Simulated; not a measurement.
The calculation's input:

```
crystal:
  lattice:
    - [-1.4137003962, 1.4137003962, 3.7858245694]
    - [1.4137003962, -1.4137003962, 3.7858245694]
    - [1.4137003962, 1.4137003962, -3.7858245694]
  atoms:
    - { symbol: Hf, position: [0.0, 0.0, 0.0] }
    - { symbol: C, position: [0.2968594533, 0.2968594533, 0.0] }
    - { symbol: C, position: [0.7031405467, 0.7031405467, 0.0] }
basis:
  ecutwfc: 420
kpoints:
  mp_grid: { grid: [22, 22, 22] }
hamiltonian:
  xc: pbe
scf:
  occupations: { method: gaussian, width: 0.1 }
output:
  forces: true
  stress: true
  eigenvalues: true
  write_density: true
  write_potential: true
  elf: true
  volumetric_format: npy
relax:
  adjacent_minimum: "off"
  f_tol: 0.01
  max_steps: 80
  cell: { stress_tol: 0.05 }
```

Command:

```sh
dft run input.yaml --threads 1 --pin off --max-ram 2560MiB --backend cpu --events-out ev --progress --plain --runs-dir out
```

Below, planes, directions and counts refer to the conventional cell (a = 2.83 Å, b = 2.83 Å, c = 7.57 Å, α = 90.00°, β = 90.00°, γ = 90.00°).

Space group I4/mmm; a structure generated by program, which may or may not match a known phase.

Level of theory: DFT PBE, scalar-relativistic, plane waves, PAW.

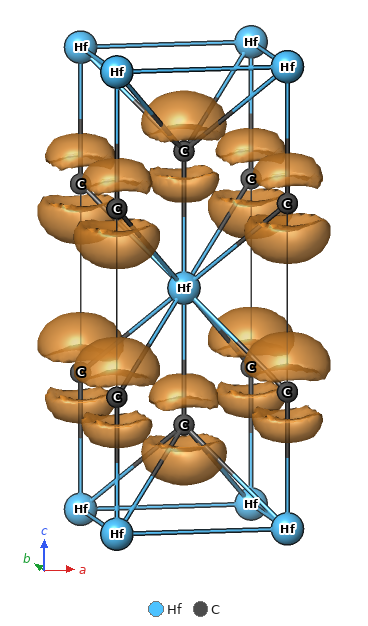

HfC2. Isosurface of the electron localisation function at 0.75 (orange), seen slightly off an axis. Only the valence region is drawn (cores and ρ < 0.01 e/Å³ removed). Sticks mark near contacts.

Identify the bonds, lone pairs and shells in this picture.

Answer. At this value the surface marks out four lobes of the valence shell of C pointing towards Hf and four regions wrapped around C (the valence shell of each), counted in one cell of 6 atoms. Regions shared between cells count once.

Values along some short contacts:
Hf–C (2.24 Å): the ELF peaks at about 0.85 in the valence shell of C, 0.6 Å from its nucleus, and is about 0.25 at the midpoint (no localised pair shows between them). Hf–Hf (2.83 Å): the ELF is about 0.30 at the midpoint: no shared electron pair shows on this line.

Run time: the PBE cell relaxation behind this (3 atoms in its input) took 7.6 min (wall time) on one thread of Intel Xeon at 2.5 GHz (Skylake/Cascade Lake), with a peak memory of 0.77 GiB. The host was shared, and the program was a development build.
